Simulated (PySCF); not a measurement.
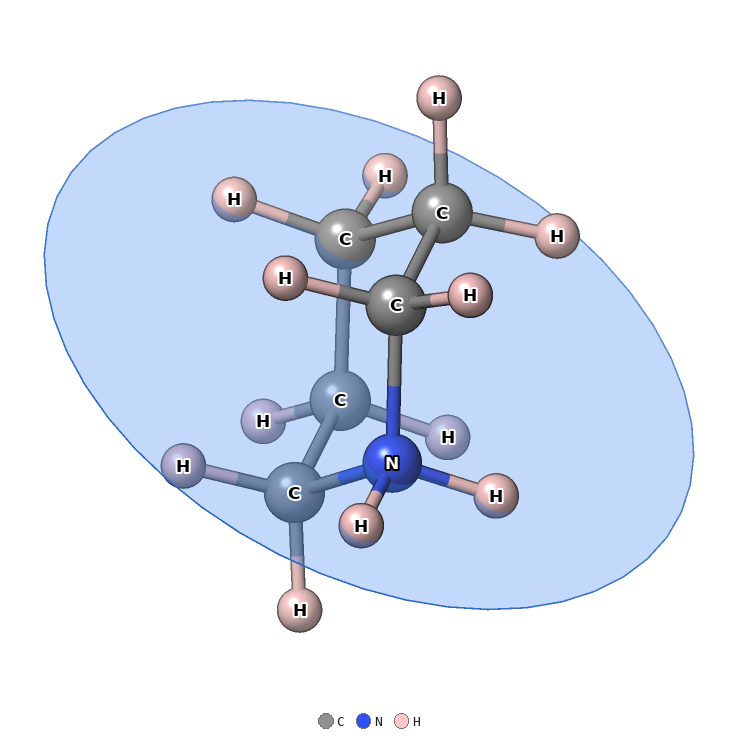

All proper rotation axes (lines) and mirror planes (discs) of the structure are drawn in. Depth is shown by fading: the farther an atom, the more it takes the colour of the background. Charge +1, singlet. The computed structure is the end point of a PBE0-D3(BJ)/def2-SVP optimisation. No frequency run is at hand to confirm it as a minimum.

Name the symmetry elements and the point group.

Answer. It has 1 mirror plane. Point group Cs. The group has 2 operations. The geometry is achiral, and symmetry allows a dipole moment.

Cost: the PBE0-D3(BJ)/def2-SVP geometry optimisation behind this (18 atoms in its input) needed 53 s on one thread (processor not recorded).
